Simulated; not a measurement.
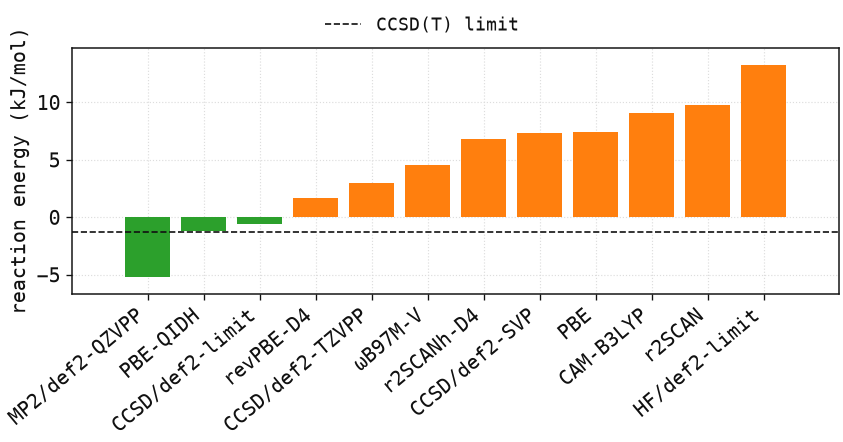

Electronic reaction energy of BBr₂F (FB(Br)Br) + NH₃ (N) → BNH₂Br₂ (NB(Br)Br) + HF (F) (SMILES in brackets) at several levels (functionals in def2-TZVPP unless a basis is named), isolated molecules at PBE0-D4 triple-zeta geometries, minima by their frequencies, no zero-point or thermal terms. The line is frozen-core CCSD(T) at the basis limit (MP2 extrapolated from triple and quadruple zeta, plus CCSD(T) less MP2 in a smaller set). PBE-QIDH holds a correlation term that converges slowly with the basis, so part of the distance to the limit is basis error. No dispersion term is added to PBE-QIDH, PBE, CAM-B3LYP and r2SCAN. The distance of MP2/def2-QZVPP, CCSD/def2-TZVPP and CCSD/def2-SVP to the limit includes basis error.

Question: What range do the values span, the line included?

Answer: From −5.2 kJ/mol (MP2/def2-QZVPP) to 13.2 kJ/mol (HF/def2-limit).

Question: Which level comes closest to the line (CCSD(T) limit), and which misses most?

Answer: Closest PBE-QIDH (−1.2 kJ/mol), against −1.2 kJ/mol; farthest HF/def2-limit (13.2 kJ/mol).

Caveats: no scalar relativity up to krypton; outer-core shells are correlated without core-valence functions, which makes the correlated values less sure.
